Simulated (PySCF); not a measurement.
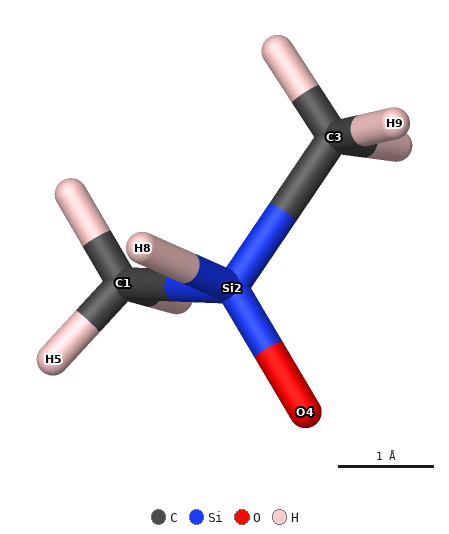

Figure 1. The input geometry (stick view, seen at a tilt; atoms are numbered from 1 in the order of the input). Bond lengths as drawn: C–H 1.09 Å, C–Si 1.92 Å, H–Si 1.51 Å and O–Si 1.54 Å.

# Geometry relaxation of C2H7OSi (charge −1)

The run: geometry relaxation of C2H7OSi, charge −1. Method and program: PBE0-D3(BJ)/def2-SVPD geometry optimisation, gas phase (PySCF 2.14.0).

Output:
```
step   0  E = -444.72233920  max force = 0.046592
step   1  E = -444.72567140  max force = 0.007311
step   2  E = -444.72576341  max force = 0.002508
step   3  E = -444.72577648  max force = 0.000142
optimisation converged
```

Trajectory as extended XYZ (Å, eV, eV/Å), 4 frames, from step=0 to step=3:
```
11
Properties=species:S:1:pos:R:3:forces:R:3 step=0 energy=-12101.51124
C    -1.4178    0.3895    0.4612    0.1798  -0.1483  -0.3022
Si   -0.1427   -0.3564   -0.7726    0.2367  -0.2788   2.3958
C     1.5357   -0.0474    0.1167   -0.2732  -0.0808  -0.2463
O    -0.2374    0.1449   -2.2230   -0.1554   0.8048  -2.3488
H    -2.4309    0.1850    0.1173   -0.4379  -0.0915  -0.1701
H    -1.3157    1.4721    0.5261    0.0887   0.4894  -0.0236
H    -1.3295   -0.0080    1.4717    0.1237  -0.2589   0.4388
H    -0.3365   -1.8377   -0.5592   -0.0667  -0.4985   0.0711
H     2.3439   -0.5187   -0.4411    0.3416  -0.2045  -0.2609
H     1.7630    1.0166    0.1704    0.0515   0.4948  -0.0178
H     1.5677   -0.4399    1.1325   -0.0888  -0.2277   0.4638
11
Properties=species:S:1:pos:R:3:forces:R:3 step=1 energy=-12101.60192
C    -1.4024    0.3618    0.4502   -0.0304   0.0460   0.0663
Si   -0.1148   -0.3753   -0.7684    0.0055  -0.2395   0.3698
C     1.5682   -0.0756    0.1056    0.0562   0.0321   0.0560
O    -0.2127    0.1345   -2.2598   -0.0225   0.1313  -0.3760
H    -2.4282    0.1546    0.1033    0.0201  -0.0116  -0.0189
H    -1.2959    1.4584    0.5199    0.0130  -0.0158  -0.0139
H    -1.2997   -0.0546    1.4687    0.0198  -0.0115  -0.0279
H    -0.3140   -1.8959   -0.5540    0.0122   0.0887  -0.0096
H     2.3878   -0.5525   -0.4569   -0.0259  -0.0044  -0.0130
H     1.7955    1.0031    0.1637   -0.0202  -0.0112  -0.0105
H     1.5829   -0.4816    1.1334   -0.0279  -0.0040  -0.0223
11
Properties=species:S:1:pos:R:3:forces:R:3 step=2 energy=-12101.60442
C    -1.3990    0.3619    0.4514   -0.0242   0.0268   0.0239
Si   -0.1151   -0.3775   -0.7690    0.0034  -0.0747   0.1290
C     1.5652   -0.0747    0.1079    0.0357   0.0173   0.0174
O    -0.2128    0.1344   -2.2663   -0.0076   0.0403  -0.1239
H    -2.4240    0.1538    0.1037    0.0048  -0.0030  -0.0051
H    -1.2895    1.4579    0.5194    0.0059  -0.0076  -0.0064
H    -1.2921   -0.0571    1.4678    0.0102  -0.0088  -0.0111
H    -0.3134   -1.8923   -0.5538    0.0019   0.0208  -0.0078
H     2.3837   -0.5523   -0.4549   -0.0065  -0.0012  -0.0035
H     1.7891    1.0044    0.1649   -0.0093  -0.0052  -0.0048
H     1.5745   -0.4816    1.1348   -0.0143  -0.0048  -0.0078
11
Properties=species:S:1:pos:R:3:forces:R:3 step=3 energy=-12101.60478
C    -1.3984    0.3625    0.4519   -0.0069   0.0051  -0.0013
Si   -0.1151   -0.3786   -0.7688    0.0009   0.0035   0.0034
C     1.5649   -0.0741    0.1093    0.0073   0.0025  -0.0024
O    -0.2125    0.1339   -2.2693    0.0002  -0.0021   0.0000
H    -2.4233    0.1544    0.1039    0.0013   0.0001   0.0006
H    -1.2865    1.4579    0.5192    0.0022  -0.0009  -0.0001
H    -1.2888   -0.0590    1.4667    0.0020  -0.0031  -0.0005
H    -0.3135   -1.8914   -0.5548   -0.0008  -0.0034  -0.0017
H     2.3834   -0.5517   -0.4534   -0.0009   0.0004   0.0011
H     1.7862    1.0052    0.1658   -0.0025  -0.0002   0.0004
H     1.5702   -0.4822    1.1354   -0.0027  -0.0021   0.0005
```

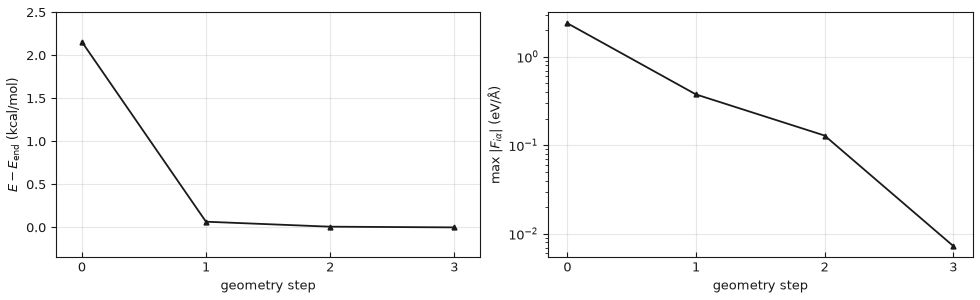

Figure 2. Progress of the relaxation, step by step (steps are counted from 0).

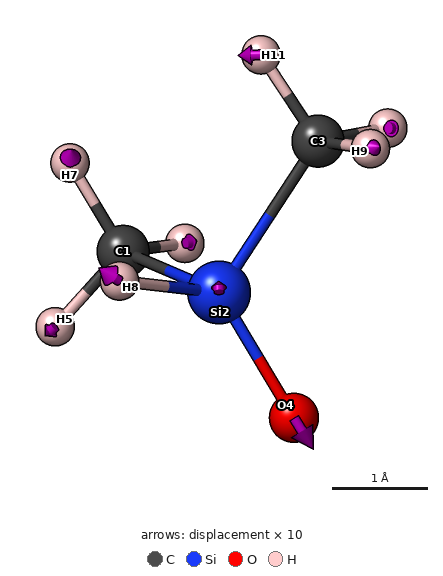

Figure 3. The starting structure with the displacements as pink arrows, magnified 10 times (ball-and-stick view, seen at a tilt). The two geometries are laid on each other by the best rigid fit. After 3 geometry steps the energy has fallen by 2.16 kcal/mol. The largest force component goes from 2.4 to 0.0073 eV/Å. The largest move after the best rigid fit is that of O4, 0.040 Å. By element the largest moves are O 0.040 Å, H 0.031 Å, Si 0.015 Å, C 0.006 Å. Distances before and after: Si2–O4 1.537 → 1.589 Å, Si2–H8 1.509 → 1.541 Å, C1–H5 1.089 → 1.102 Å, C1–Si2 1.925 → 1.920 Å. (Atoms are counted from 1 in the order of the input.)

The run was set up as follows.

Input file:
```
{"job": {"xc": "PBE0", "basis": "def2-SVPD", "d3": "d3bj", "grid": 2, "kind": "geom"}, "charge": -1, "multiplicity": 1}
C     -1.417781     0.389508     0.461234
Si    -0.142674    -0.356400    -0.772647
C      1.535678    -0.047402     0.116723
O     -0.237346     0.144920    -2.223003
H     -2.430866     0.184958     0.117307
H     -1.315676     1.472082     0.526142
H     -1.329530    -0.007974     1.471735
H     -0.336496    -1.837668    -0.559195
H      2.343942    -0.518649    -0.441131
H      1.762999     1.016569     0.170353
H      1.567750    -0.439942     1.132483
```

The first line tells a small driver script what to run in PySCF; the rest is the geometry in Å.

Launched with:
```bash
OMP_NUM_THREADS=1 python <driver script> task.json out
```

Summary:

```csv
quantity,value
outcome,converged
total energy,−444.725776 hartree
point group,Cs
hardware,"1 CPU thread, shared host"
wall time,26 s
peak memory,0.57 GiB
```

Hardware: one thread of Arm Neoverse V2. The machine was shared with other jobs.
